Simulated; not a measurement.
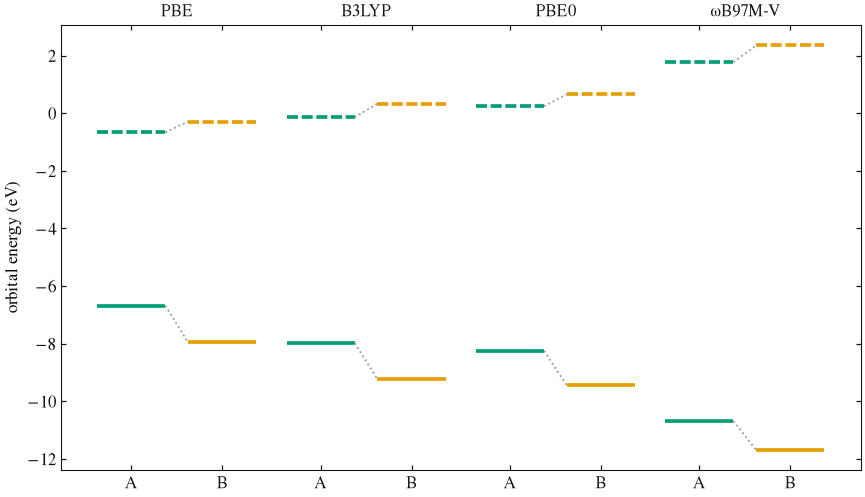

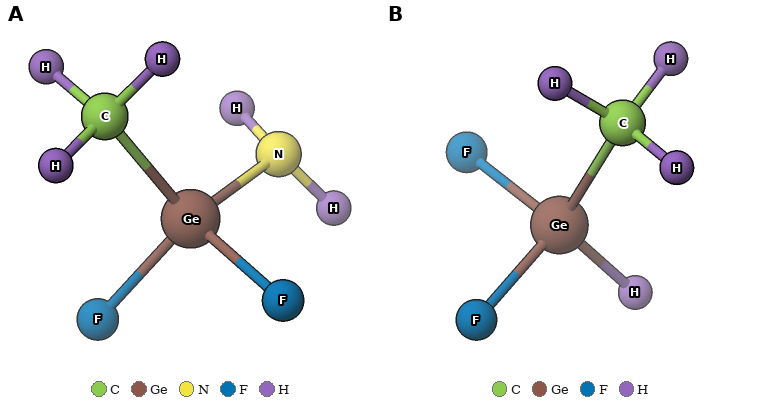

One change: A, CH₅F₂GeN (SMILES [CH3][Ge]([NH2])([F])[F]), becomes B, CH₄F₂Ge (SMILES [CH3][GeH]([F])[F]). NH₂ on Ge is replaced by H. HOMO (solid) and LUMO (dashed) computed in def2-TZVPP at PBE0-D4/def2-TZVP geometries, both minima by their frequencies, gas phase. Empty levels above zero depend strongly on the basis.

> What does the change do to HOMO and LUMO?

PBE: the HOMO falls by 1.27 eV, the LUMO rises by 0.38 eV, and the separation goes from 6.02 to 7.67 eV. B3LYP: the HOMO falls by 1.25 eV, the LUMO rises by 0.48 eV, and the separation goes from 7.84 to 9.57 eV. PBE0: the HOMO falls by 1.20 eV, the LUMO rises by 0.41 eV, and the separation goes from 8.49 to 10.11 eV. ωB97M-V: the HOMO falls by 1.01 eV, the LUMO rises by 0.58 eV, and the separation goes from 12.46 to 14.05 eV.

> Do the functionals agree on the effect?

They agree on the direction for both levels; the HOMO shift lies between −1.27 and −1.01 eV and the LUMO shift between 0.38 and 0.58 eV, while the separations themselves differ by up to 6.4 eV between functionals.
